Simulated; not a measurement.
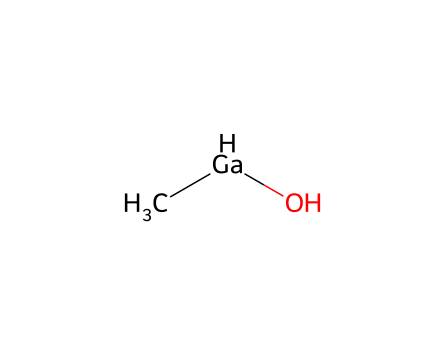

The drawing above gives the connectivity. The geometry was computed by an optimisation with PBE0-D4/def2-TZVP. No frequency run is at hand to confirm it as a minimum.

What does the molecule look like in three dimensions?

The molecule is CH5GaO. Its SMILES string is `[CH3][GaH][OH]`. Coordination: 1 C tetrahedral; 1 Ga trigonal planar; 1 O bent.

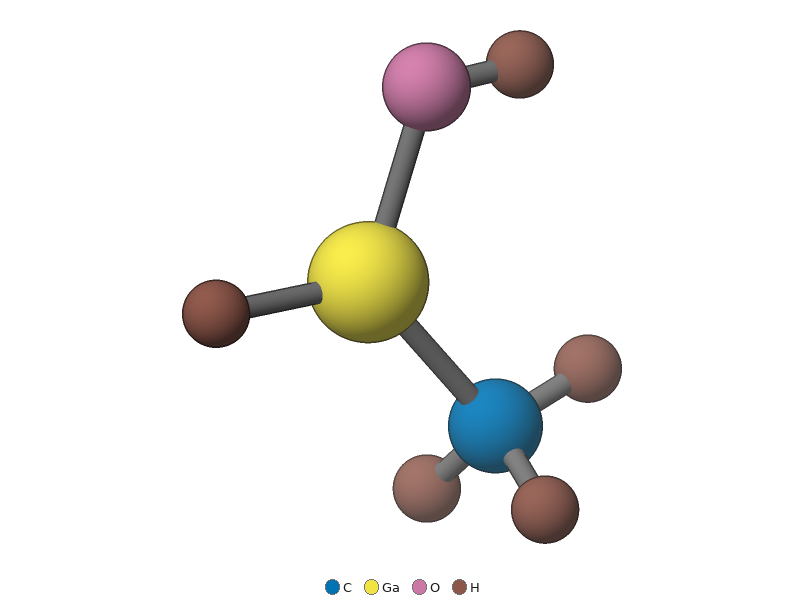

Run time: a run of the PBE0-D4/def2-TZVP relaxation behind this took 2.7 min of wall time on 2 threads of Intel Xeon Platinum 8259CL. Shared host; development build.
